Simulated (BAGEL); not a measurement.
**A workflow on singlet [GaNH3]+**

We compute the energy (singlet [GaNH3]+, HF/def2-SVP), then the energy (doublet GaNH3, NEVPT2(3,3)/def2-SVP), then a single-point energy (doublet GaNH3, CASPT2(3,3)/def2-SVP) of GaH3N. 

Program for the calculation: BAGEL 1.2.2.

3 further runs of the same task are left out: 3 set aside as unsound or not needed.

## (1) The system as given

[GaNH3]+: 5 atoms, total charge +1, spin state singlet. As SMILES of the parent species, `[NH2][GaH]`. The N1–H4 distance was set to 1.609 Å, away from the relaxed value. That shape belongs to the parent species and isn't relaxed for this state. At this shape a bond of the SMILES string is far longer than usual.

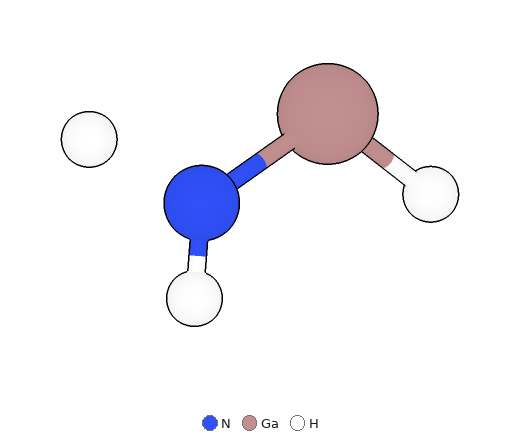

The structure, seen from a chosen angle (nitrogen blue, gallium pink, hydrogen white).

## (2) A single-point energy at HF/def2-SVP (density fitting with svp-jkfit) (run 1)

File hf.json:

```json
{ "bagel" : [

{
  "title" : "molecule",
  "basis" : "svp",
  "df_basis" : "svp-jkfit",
  "angstrom" : true,
  "geometry" : [
    { "atom" : "N", "xyz" : [   -0.269924,   -0.152780,   -0.215701 ] },
    { "atom" : "Ga", "xyz" : [    0.757476,    1.314120,    0.136599 ] },
    { "atom" : "H", "xyz" : [   -1.004824,   -0.170080,   -0.905501 ] },
    { "atom" : "H", "xyz" : [   -0.115200,   -1.569300,    0.532000 ] },
    { "atom" : "H", "xyz" : [    0.450176,    2.629120,   -0.710501 ] }
  ]
},
{
  "title" : "hf",
  "charge" : 1
},
{
  "title" : "print",
  "file" : "orbitals.molden",
  "orbitals" : true
}

]}
```

On the command line:

```bash
$ BAGEL_NUM_THREADS=1 BAGEL hf.json > hf.out
```

Standard output:

```text
* using 1 threads per process

  ===============================================================
  ===============================================================

  *** Geometry ***

  { "atom" : "N", "xyz" : [     -0.510082,     -0.288712,     -0.407616 ] },
  { "atom" : "Ga", "xyz" : [      1.431422,      2.483327,      0.258135 ] },
  { "atom" : "H", "xyz" : [     -1.898842,     -0.321405,     -1.711149 ] },
  { "atom" : "H", "xyz" : [     -0.217696,     -2.965547,      1.005334 ] },
  { "atom" : "H", "xyz" : [      0.850709,      4.968317,     -1.342652 ] },

  Number of auxiliary basis functions:      397

  Since a DF basis is specified, we compute 2- and 3-index integrals:
    o Being stored without compression. Storage requirement is 0.012 GB

  Number of basis functions:       61
  Number of electrons      :       41

    * METHOD: MOLECULE                             0.09

  *** RHF ***

  === Nuclear Repulsion ===
    92.8655738404

      * DIIS with orbital gradients will be used.

  === RHF iteration (svp) ===
      0      -1978.55432048          0.02452436           0.02
      1      -1978.59894949          0.02399345           0.02
      2      -1978.72954436          0.00166623           0.02
[... 10 lines of this table left out ...]
     13      -1978.73117896          0.00000001           0.02
    * SCF iteration converged.

    * Permanent dipole moment:
           (   -0.668689,     0.109267,    -0.679989) a.u.

    * METHOD: HF                                   0.38

    * METHOD: PRINT                                0.00

  ===============================================================
```

Wall time 0.74 s (1 thread of Intel Xeon 6975P-C (Granite Rapids), shared host); peak memory 0.14 GiB.

## (3) Doublet neutral GaNH3: the energy at NEVPT2(3,3)/def2-SVP (density fitting with svp-jkfit) (run 2)

File input.json:

```json
{ "bagel" : [

{
  "title" : "molecule",
  "basis" : "svp",
  "df_basis" : "svp-jkfit",
  "angstrom" : true,
  "geometry" : [
    { "atom" : "N", "xyz" : [      -0.269924,      -0.152780,      -0.215701 ] },
    { "atom" : "Ga", "xyz" : [       0.757476,       1.314120,       0.136599 ] },
    { "atom" : "H", "xyz" : [      -1.004824,      -0.170080,      -0.905501 ] },
    { "atom" : "H", "xyz" : [      -0.115200,      -1.569300,       0.532000 ] },
    { "atom" : "H", "xyz" : [       0.450176,       2.629120,      -0.710501 ] }
  ]
},

{ "title" : "hf", "charge" : 1 },

{ "title" : "casscf", "nstate" : 1, "nact" : 3, "nclosed" : 19, "nspin" : 1, "active" : [19, 21, 23], "maxiter" : 200, "natocc" : true },

{
  "title" : "nevpt2",
  "nstate" : 1,
  "nact" : 3,
  "nclosed" : 19,
  "nspin" : 1,
  "active" : [19, 21, 23],
  "maxiter" : 200,
  "natocc" : true,
  "ncore" : 10
},

{ "title" : "print", "file" : "orbitals.molden", "orbitals" : true }

]}
```

On the command line:

```bash
$ BAGEL_NUM_THREADS=1 BAGEL input.json > input.out
```

Standard output:

```text
* using 1 threads per process

  ===============================================================
  ===============================================================

  *** Geometry ***

[... 29 lines left out ...]
    * SCF iteration converged.
[... 1 line left out ...]
    * Permanent dipole moment:
[... 28 lines left out ...]
    * Second-order optimization converged. *
[... 13 lines left out ...]
     * ci vector, state   0, <S^2> = 0.7500
[... 3 lines left out ...]
    * METHOD: CASSCF                               1.34

    * freezing 10 orbitals

  === DF-NEVPT2 calculation ===

    * 3-index integral transformation done
    * assembly done

      NEVPT2 correlation energy:   -0.3506311949      0.05

          (+0)     -0.2638997360
          (+0)'    -0.0251504258
          (+1)     -0.0127370851
          (+1)'    -0.0004513017
          (+2)     -0.0005098480
          (-1)     -0.0428992011
          (-1)'    -0.0004601083
          (-2)     -0.0045234889

      NEVPT2 total energy:       -1979.4028591897

    * METHOD: NEVPT2                               0.09

    * METHOD: PRINT                                0.00

  ===============================================================
```

It took 2.2 s on 1 thread of Intel Xeon 6975P-C (Granite Rapids), shared host; peak memory 0.14 GiB.

## (4) Doublet neutral GaNH3: the energy at CASPT2(3,3)/def2-SVP (density fitting with svp-jkfit) (run 3)

File input.json:

```json
{ "bagel": [

{
  "title": "molecule",
  "basis": "svp",
  "df_basis": "svp-jkfit",
  "angstrom": "true",
  "geometry": [
    { "atom": "N", "xyz": [   -0.269924,   -0.152780,   -0.215701 ] },
    { "atom": "Ga", "xyz": [    0.757476,    1.314120,    0.136599 ] },
    { "atom": "H", "xyz": [   -1.004824,   -0.170080,   -0.905501 ] },
    { "atom": "H", "xyz": [   -0.115200,   -1.569300,    0.532000 ] },
    { "atom": "H", "xyz": [    0.450176,    2.629120,   -0.710501 ] }
  ]
},
{ "title": "hf", "charge": 1 },
{ "title": "casscf", "nstate": 1, "nact": 3, "nclosed": 19, "nspin": 1, "active": [19, 21, 23], "maxiter": 200, "natocc": "true" },
{ "title": "print", "file": "orbitals.molden", "orbitals": "true" },
{ "title": "smith", "method": "caspt2", "ms": "true", "xms": "true", "sssr": "true", "shift": 0.2, "shift_imag": "true", "ncore": 10 }

]}
```

On the command line:

```bash
$ BAGEL_NUM_THREADS=1 BAGEL input.json > input.out
```

Standard output:

```text
* using 1 threads per process

  ===============================================================
  ===============================================================

  *** Geometry ***

[... 31 lines left out ...]
    * Permanent dipole moment:
[... 42 lines left out ...]
     * ci vector, state   0, <S^2> = 0.7500
[... 21 lines left out ...]
       #      aibj      arbs      arbi      airj      risj      airs      arst      rist         Etot      error   time
[... 9 lines left out ...]
      ------------------------------------------------------------------------------------------------------------------

    * CASPT2 energy : state  0    -1979.4076586117
        w/o shift correction      -1979.4058164384
        reference weight              0.9039398557

    * METHOD: SMITH                                0.21

  ===============================================================
```

Wall time 2.3 s (1 thread of Intel Xeon 6975P-C (Granite Rapids), shared host); peak memory 0.14 GiB.

## (5) What came out

| quantity | value |
| --- | --- |
| run 1, HF/def2-SVP: total energy | -1978.73118 Eh |
| run 1, HF/def2-SVP: HOMO energy | -16.22 eV |
| run 1, HF/def2-SVP: LUMO energy | -6.91 eV |
| run 1, HF/def2-SVP: HOMO–LUMO gap | 9.31 eV |
| doublet neutral GaNH3, run 2: total energy | -1979.40286 Eh |
| doublet neutral GaNH3, run 3: total energy | -1979.40766 Eh |
